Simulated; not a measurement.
# CH₂B (quartet): trial inputs and their diagnosis at scale of all distances = 2.363

2 inputs are run for CH₂B (quartet) as typed; the log has to tell whether the result can be used and what must change.

Method: the settings change from run to run; program: unnamed code, Gaussian basis.

15 further runs of the same task are left out: 13 that didn't finish, 2 set aside as unsound or not needed. Runs told in other sessions of the task aren't counted.

## Step 1: The geometry

The geometry derives from a PBE0/def2-TZVP stationary point (not a proven minimum). All distances are scaled together.

4 atoms, charge 0, spin multiplicity 4.

Atoms are counted from 1 here; the program's logs count them from 0.

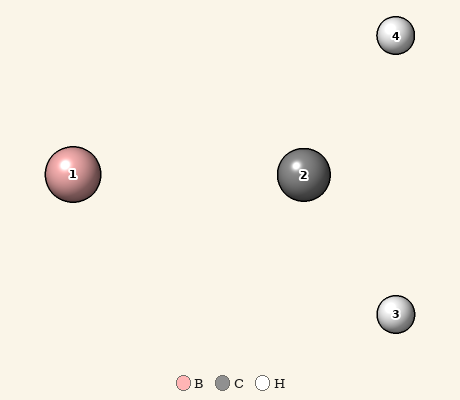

The geometry (boron pink, carbon grey, hydrogen white); atoms are numbered from 1 in the order of the file.

## Step 2: Input 1

File in.yaml:

```yaml
crystal:
  periodic: [false, false, false]
  atoms:
    - {symbol: B, position_ang: [0.000000, 0.000000, 2.123942]}
    - {symbol: C, position_ang: [0.000000, 0.000000, -1.433333]}
    - {symbol: H, position_ang: [0.000000, -2.156720, -2.850667]}
    - {symbol: H, position_ang: [0.000000, 2.156720, -2.850667]}
basis:
  gaussian: {orbitals: "6-31++G**"}
magnetization: {spin_polarized: false, initial_magnetization: 3}
hamiltonian: {xc: {name: B3LYP}}
correlation: {method: mrci, electrons: all}
output: {forces: true}
```

Launch:

```bash
dft run in.yaml --threads 1 --pin off --events-out ev --progress --plain --max-ram 2393MiB
```

Log:

```text
Error: YAML parse error: error: line 12 column 23: unknown variant `mrci`, expected one of mp2, rpa, ccsd, ccsd_t, bccd, bccd_t, ccsdt, ccsdt_q, ccsdt_q_b, ccsdtq, fci, sc_nevpt2, fic_nevpt4_sd, fic_mrcisd_q, fic_mrcisd_q_relaxed
  --> <input>:12:23
   |
10 | magnetization: {spin_polarized: false, initial_magnetization: 3}
11 | hamiltonian: {xc: {name: B3LYP}}
12 | correlation: {method: mrci, electrons: all}
   |                       ^ unknown variant `mrci`, expected one of mp2, rpa, ccsd, ccsd_t, bccd, bccd_t, ccsdt, ccsdt_q, ccsdt_q_b, ccsdtq, fci, sc_nevpt2, fic_nevpt4_sd, fic_mrcisd_q, fic_mrcisd_q_relaxed
13 | output: {forces: true}
   |
```

Run time: 0.03 s. Hardware: 1 thread of Arm Neoverse V1, shared host.

**Diagnosis.** The run was refused. The method's name isn't one that the program knows. To mend it, name one from the list in the message.

(Part 1 of 2 ends here.)
